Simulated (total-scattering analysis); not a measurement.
# Coordination and bond angles in amorphous Si

1000 atoms of amorphous Si at 300 K were simulated by classical molecular dynamics, Stillinger-Weber potential (Stillinger and Weber, Phys. Rev. B 31, 5262 (1985)). The density is 2.50 g/cm³. All curves are averages over 8.4 ps. How it was made: 1000 atoms placed at random at 2.4 g/cm³, melted at 2600 K for 8 ps, cooled at 50 K/ps. So fast a quench leaves no time for crystals. In real amorphous material nearly every atom has four neighbours; what goes beyond that here comes from the fast quench and the potential.

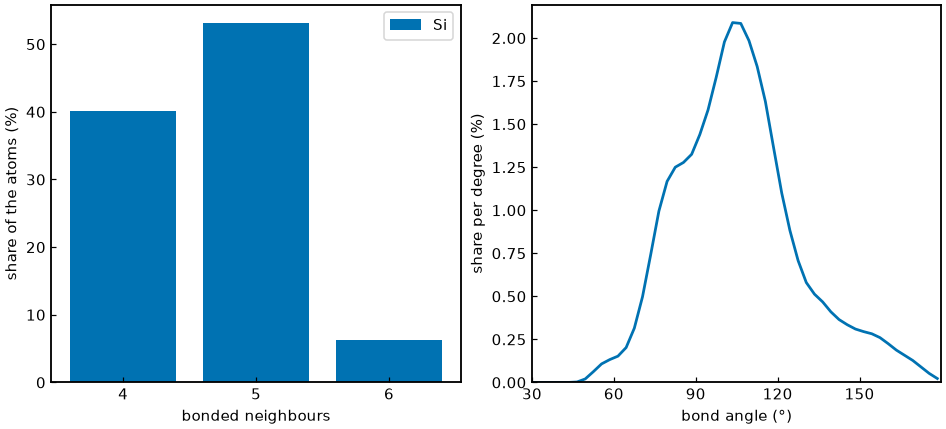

Two atoms count as bonded up to 2.92 Å for Si–Si, the first minimum of their pair function. 53 % of the Si atoms have five neighbours (4.66 on average). The angle between two bonds at an atom is most often about 105°.

Cost of the run (LAMMPS, dynamics of 91709 steps in all, Si, 1000 atoms): 2.7 min of wall time on 1 thread of Intel Xeon Gold 6455B (Sapphire Rapids), shared host.
